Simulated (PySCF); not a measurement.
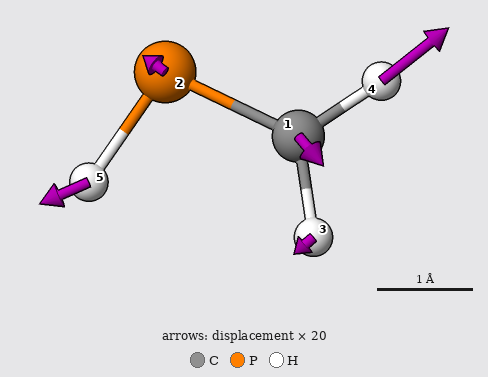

This is a relaxation of CH3P. The starting structure is drawn; purple arrows show the displacements, 20 times their true length. The two geometries are superimposed by the best rigid fit.

Style: ball-and-stick. Shown at a tilt.

The start comes from GFN2-xTB. Its atoms were then displaced at random by about 0.01 Å.

These are results of PBE0-D3(BJ)/def2-SVP geometry optimisation, gas phase in PySCF, not measurements. 

### Which element moves most?

Hydrogen: up to 0.046 Å, against 0.023 Å for carbon.

### Describe the change and its energy.

The atom that moves furthest after the best rigid fit is H4 (0.046 Å). By element the largest moves are H 0.046 Å, C 0.023 Å, P 0.016 Å. Among the contacts that change: C1–H4 1.053 → 1.096 Å, C1–P2 1.629 → 1.666 Å, P2–H5 1.411 → 1.436 Å, C1–H3 1.107 → 1.095 Å. Among the angles between lasting bonds that change: H3–C1–H4 112.9° → 115.5°. Over 4 geometry steps the energy falls by 1.74 kcal/mol. The run took 2.7 s on 1 thread of Arm Neoverse V1, with other jobs on the host.
